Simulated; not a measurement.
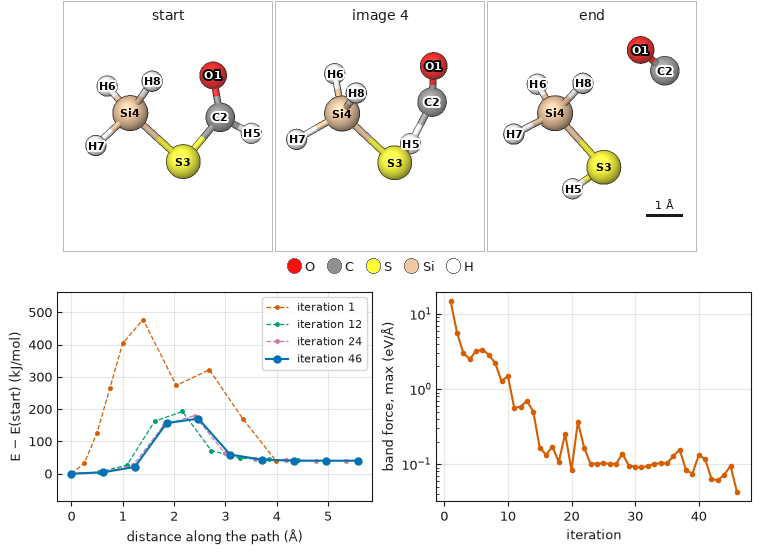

A search for the minimum-energy path of CH4OSSi by the nudged elastic band. Images are numbered from 0 (start) to 9 (end). The plot follows the band through its iterations. A ball-and-stick model, seen at a tilt.

Theory: RKS B3LYP-D4/def2-SVP. Settings: 8 movable images; no climbing image; force threshold 0.05 eV/Å; iteration limit 60; starting path through a guess of the saddle point.

Judge this run.

The run is converged, with reservations. The band converged in 46 iterations. The largest component of the band force went from 15 to 0.043 eV/Å. No image climbed, so unless symmetry puts the highest image on the saddle point, the true maximum along this path can be higher. The first iteration put the highest image at 477.7 kJ/mol. The highest point, image 4, lies 170.6 kJ/mol above the start and 130.3 kJ/mol above the end; the end is at +40.3 kJ/mol relative to the start.

Run time: the B3LYP-D4/def2-SVP path search behind this (8 atoms in its input) took 9.8 min of wall time on 2 threads of Arm Neoverse V1, with a peak memory of 0.17 GiB. The host was shared, and the program was a development build.
